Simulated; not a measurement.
## Run report: AlNH3O, geometry relaxation

System: AlNH3O, multiplicity 2.
Method: r2SCAN/def2-SVP, UKS.

The geometry comes from this level: PBE0-D4/def2-TZVP. Figures and captions count atoms from 1; the log counts them from 0 in places.

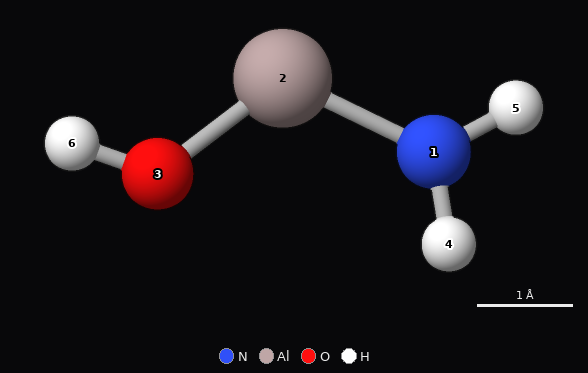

*The structure as given in the input (ball-and-stick view, seen at a tilt; atoms are numbered from 1 in the order of the input). Sticks mark near contacts.*

Bond lengths as drawn: Al–N 1.77 Å, Al–O 1.71 Å, H–N 1.01 Å and H–O 0.96 Å.

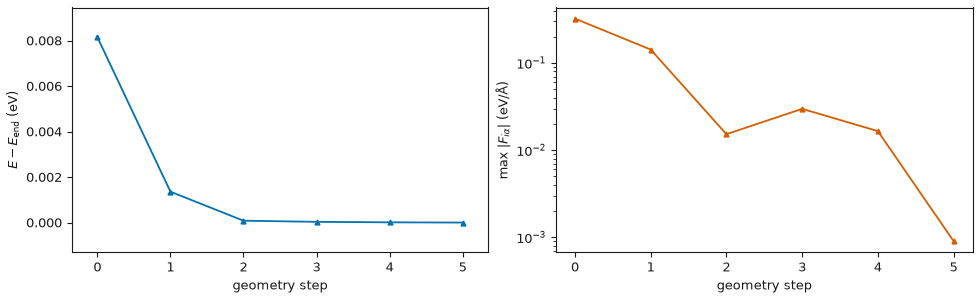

*Progress of the relaxation, step by step (the first geometry is step 0 here and step 1 in the log).*

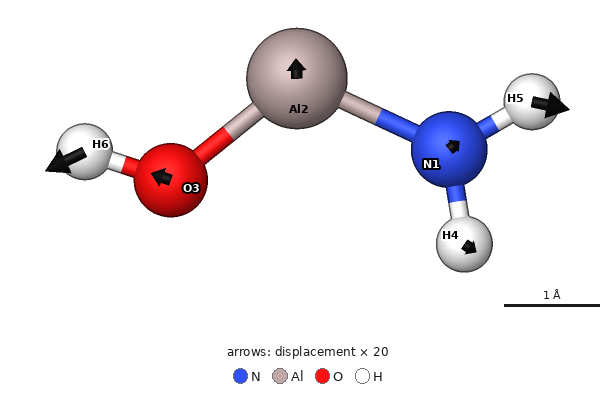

*The starting structure with the displacements as black arrows, magnified 20 times (ball-and-stick view, seen on its broad side). The two geometries are laid on each other by the best rigid fit.*

Over 5 geometry steps the energy falls by 0.008 eV. The largest force component goes from 0.32 to 0.0009 eV/Å. The atom that moves furthest after the best rigid fit is H6 (0.023 Å). Largest moves by element: H 0.023 Å, O 0.011 Å, Al 0.011 Å, N 0.007 Å. Distances before and after: Al2–O3 1.705 → 1.718 Å, N1–H4 1.009 → 1.018 Å, N1–H5 1.006 → 1.014 Å, N1–Al2 1.769 → 1.777 Å. (Atoms are counted from 1 in the order of the input.)

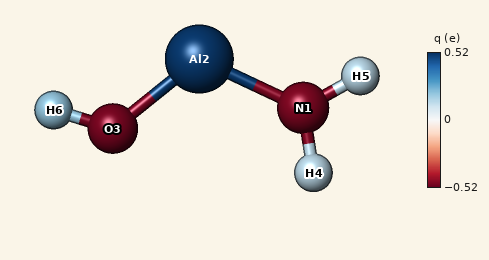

*Mulliken charges, as the colour of each atom (ball-and-stick view, seen on its broad side; atoms are numbered from 1 in the order of the input).*

By element: N −0.48, Al +0.50, O −0.49 and H +0.14 to +0.20 e.

These pictures come from the run below.

**Input**
```yaml
crystal:
  periodic: [false, false, false]
  atoms:
    - symbol: "N"
      position_ang: [-0.923900, 0.240200, -0.760800]
    - symbol: Al
      position_ang: [0.595200, 0.601300, 0.070700]
    - symbol: O
      position_ang: [1.194100, -0.618500, 1.101200]
    - symbol: H
      position_ang: [-1.434300, -0.623600, -0.657200]
    - symbol: H
      position_ang: [-1.394700, 0.861600, -1.396800]
    - symbol: H
      position_ang: [2.005700, -0.525100, 1.596800]
basis:
  gaussian:
    orbitals: def2-SVP
magnetization:
  spin_polarized: true
  initial_magnetization: 1
hamiltonian:
  xc: r2scan
relax: {}
```

Launch command:
```bash
dft run input.yaml --threads 1 --pin off --max-ram 3480MiB --events-out events.jsonl --progress --plain --runs-dir runs
```

**Log**
```
The last accepted step is kept in runs//last_step.txt (removed where the run ends without a failure and the disk answers)
Functional definition: r2SCAN
  name "r2SCAN"
  parameter k0 = 0.174
  parameter k1 = 0.065
  parameter a1 = 4.9479
  exchange = r2scan_x(k0 = k0, k1 = k1, a1 = a1)
  correlation = r2scan_c
682 factors; their error is unknown
mean field evaluation 1: about -10163.6823 eV, gradient 5.7e1 eV
mean field evaluation 2: about -10104.3959 eV, gradient 1.1e2 eV
mean field evaluation 4: about -10176.4583 eV, gradient 5.8e0 eV
mean field evaluation 8: about -10176.5677 eV, gradient 1.1e-1 eV
mean field evaluation 16: about -10176.5678 eV, gradient 3.0e-5 eV
mean field -10176.56779263 eV, -373.9819684537 hartree, gradient 3.0e-5 eV, S^2 0.753388; 0 other end points of the search recorded, 0 dependent functions left out
the calculation of the forces begins
reference -10176.56780629 eV, -373.9819689557 hartree; 16, 15 occupied and 45, 46 virtual orbitals, 682 factors
relax step   1: F+E_penalty+E_count = -10176.56779263 eV  Δ(F+E_penalty+E_count) = +0.000e0 eV  max|allowed force component| = 3.232e-1 eV/Å  Δτ_max = 0.0000 Å  (30 SCF iters, accepted)
these checks for a lower state are left out or cut short: starts, cluster_reference, orbital_swaps, neighbouring_geometries, increment
682 factors; their error is unknown
mean field -10176.57458522 eV, -373.9822180770 hartree, gradient 2.7e-5 eV, S^2 0.753444; 0 other end points of the search recorded, 0 dependent functions left out
the calculation of the forces begins
reference -10176.57459888 eV, -373.9822185787 hartree; 16, 15 occupied and 45, 46 virtual orbitals, 682 factors
relax step   2: F+E_penalty+E_count = -10176.57458522 eV  Δ(F+E_penalty+E_count) = -6.793e-3 eV  max|allowed force component| = 1.427e-1 eV/Å  Δτ_max = 0.0129 Å  (36 SCF iters, accepted)
these checks for a lower state are left out or cut short: starts, cluster_reference, orbital_swaps, neighbouring_geometries, increment
682 factors; their error is unknown
mean field -10176.57586237 eV, -373.9822650112 hartree, gradient 2.7e-5 eV, S^2 0.753490; 0 other end points of the search recorded, 0 dependent functions left out
the calculation of the forces begins
reference -10176.57587601 eV, -373.9822655125 hartree; 16, 15 occupied and 45, 46 virtual orbitals, 682 factors
relax step   3: F+E_penalty+E_count = -10176.57586237 eV  Δ(F+E_penalty+E_count) = -1.277e-3 eV  max|allowed force component| = 1.524e-2 eV/Å  Δτ_max = 0.0086 Å  (35 SCF iters, accepted)
these checks for a lower state are left out or cut short: starts, cluster_reference, orbital_swaps, neighbouring_geometries, increment
682 factors; their error is unknown
mean field evaluation 32: about -10176.5757 eV, gradient 1.9e-1 eV
mean field -10176.57591061 eV, -373.9822667842 hartree, gradient 1.5e-5 eV, S^2 0.753489; 0 other end points of the search recorded, 0 dependent functions left out
the calculation of the forces begins
reference -10176.57592425 eV, -373.9822672854 hartree; 16, 15 occupied and 45, 46 virtual orbitals, 682 factors
relax step   4: F+E_penalty+E_count = -10176.57591061 eV  Δ(F+E_penalty+E_count) = -4.824e-5 eV  max|allowed force component| = 2.980e-2 eV/Å  Δτ_max = 0.0039 Å  (27 SCF iters, accepted)
these checks for a lower state are left out or cut short: starts, cluster_reference, orbital_swaps, neighbouring_geometries, increment
682 factors; their error is unknown
mean field -10176.57593265 eV, -373.9822675938 hartree, gradient 1.4e-5 eV, S^2 0.753491; 0 other end points of the search recorded, 0 dependent functions left out
the calculation of the forces begins
reference -10176.57594628 eV, -373.9822680947 hartree; 16, 15 occupied and 45, 46 virtual orbitals, 682 factors
relax step   5: F+E_penalty+E_count = -10176.57593265 eV  Δ(F+E_penalty+E_count) = -2.203e-5 eV  max|allowed force component| = 1.654e-2 eV/Å  Δτ_max = 0.0033 Å  (28 SCF iters, accepted)
these checks for a lower state are left out or cut short: starts, cluster_reference, orbital_swaps, neighbouring_geometries, increment
682 factors; their error is unknown
mean field -10176.57594341 eV, -373.9822679894 hartree, gradient 1.8e-5 eV, S^2 0.753491; 0 other end points of the search recorded, 0 dependent functions left out
the calculation of the forces begins
reference -10176.57595704 eV, -373.9822684903 hartree; 16, 15 occupied and 45, 46 virtual orbitals, 682 factors
relax step   6: F+E_penalty+E_count = -10176.57594341 eV  Δ(F+E_penalty+E_count) = -1.076e-5 eV  max|allowed force component| = 9.039e-4 eV/Å  Δτ_max = 0.0008 Å  (28 SCF iters, accepted)
682 factors; their error is unknown
mean field evaluation 64: about -10176.5759 eV, gradient 1.4e-4 eV
mean field -10176.57594341 eV, -373.9822679894 hartree, gradient 1.8e-5 eV, S^2 0.753491; 1 other end points of the search recorded, 0 dependent functions left out
the calculation of the forces begins
reference -10176.57595704 eV, -373.9822684903 hartree; 16, 15 occupied and 45, 46 virtual orbitals, 682 factors
Total energy: -10176.57595704 eV, -373.9822684903 hartree
Atom 0 at    -0.926443     0.245323    -0.765083 Å, force     0.000427     0.000783    -0.000151 eV/Å
Atom 1 at     0.599692     0.610980     0.069064 Å, force    -0.000648     0.000307    -0.000904 eV/Å
Atom 2 at     1.203719    -0.617228     1.106935 Å, force    -0.000234    -0.000435     0.000160 eV/Å
Atom 3 at    -1.441003    -0.626209    -0.660216 Å, force    -0.000202    -0.000360    -0.000085 eV/Å
Atom 4 at    -1.411656     0.861570    -1.408461 Å, force     0.000357    -0.000370     0.000702 eV/Å
Atom 5 at     2.017791    -0.538536     1.611661 Å, force     0.000300     0.000075     0.000278 eV/Å
Dipole moment:     0.011160     0.120150    -0.054524 e Å
```

**Trajectory as extended XYZ (Å, eV, eV/Å), 6 frames, from step=1 to step=6**
```
6
Properties=species:S:1:pos:R:3:forces:R:3 step=1 energy=-10176.56779
N    -0.9239    0.2402   -0.7608    0.2602   0.1003   0.1226
Al    0.5952    0.6013    0.0707    0.0309   0.2674  -0.1172
O     1.1941   -0.6185    1.1012   -0.1036  -0.2276   0.0480
H    -1.4343   -0.6236   -0.6572   -0.2284  -0.3232   0.0137
H    -1.3947    0.8616   -1.3968   -0.2228   0.1966  -0.2507
H     2.0057   -0.5251    1.5968    0.2637  -0.0135   0.1836
6
Properties=species:S:1:pos:R:3:forces:R:3 step=2 energy=-10176.57459
N    -0.9263    0.2422   -0.7635    0.0540   0.0293   0.0210
Al    0.5966    0.6027    0.0709    0.0081   0.1427  -0.0682
O     1.2001   -0.6196    1.1058    0.0290  -0.1091   0.0757
H    -1.4413   -0.6266   -0.6604   -0.0702  -0.0677  -0.0122
H    -1.4021    0.8656   -1.4039   -0.0704   0.0226  -0.0588
H     2.0152   -0.5285    1.6049    0.0495  -0.0179   0.0424
6
Properties=species:S:1:pos:R:3:forces:R:3 step=3 energy=-10176.57586
N    -0.9279    0.2439   -0.7654    0.0152   0.0030   0.0087
Al    0.5982    0.6061    0.0703   -0.0016   0.0082  -0.0053
O     1.2046   -0.6202    1.1092    0.0109   0.0024   0.0060
H    -1.4450   -0.6265   -0.6628   -0.0060   0.0082  -0.0083
H    -1.4083    0.8651   -1.4077   -0.0097  -0.0137   0.0006
H     2.0203   -0.5326    1.6104   -0.0088  -0.0081  -0.0017
6
Properties=species:S:1:pos:R:3:forces:R:3 step=4 energy=-10176.57591
N    -0.9266    0.2449   -0.7650   -0.0298  -0.0125  -0.0135
Al    0.5987    0.6083    0.0694    0.0242   0.0067   0.0127
O     1.2050   -0.6182    1.1084   -0.0052   0.0026  -0.0048
H    -1.4439   -0.6254   -0.6626    0.0061  -0.0006   0.0044
H    -1.4108    0.8625   -1.4080    0.0048   0.0048   0.0008
H     2.0196   -0.5361    1.6118   -0.0001  -0.0010   0.0005
6
Properties=species:S:1:pos:R:3:forces:R:3 step=5 energy=-10176.57593
N    -0.9259    0.2450   -0.7647   -0.0165  -0.0015  -0.0101
Al    0.5999    0.6113    0.0687    0.0086  -0.0066   0.0091
O     1.2034   -0.6173    1.1069   -0.0004   0.0056  -0.0032
H    -1.4414   -0.6261   -0.6607    0.0056  -0.0010   0.0043
H    -1.4114    0.8613   -1.4078    0.0019   0.0040  -0.0009
H     2.0175   -0.5383    1.6115    0.0008  -0.0005   0.0008
6
Properties=species:S:1:pos:R:3:forces:R:3 step=6 energy=-10176.57594
N    -0.9264    0.2453   -0.7651    0.0004   0.0008  -0.0002
Al    0.5997    0.6110    0.0691   -0.0006   0.0003  -0.0009
O     1.2037   -0.6172    1.1069   -0.0002  -0.0004   0.0002
H    -1.4410   -0.6262   -0.6602   -0.0002  -0.0004  -0.0001
H    -1.4117    0.8616   -1.4085    0.0004  -0.0004   0.0007
H     2.0178   -0.5385    1.6117    0.0003   0.0001   0.0003
```

**Results in brief**

| quantity | value |
| --- | --- |
| outcome | converged |
| total energy | −373.982268 hartree |
| basis functions | 61 |
| largest force | 0.001 eV/Å |
| ⟨S²⟩ | 0.753 |
| SCF solution under orbital rotations | stable |
| dipole moment | 0.64 D |
| hardware | 1 thread of Arm Neoverse V1, 24 GiB of memory available, shared host |
| wall time | 40 s |
| peak memory | 0.17 GiB |
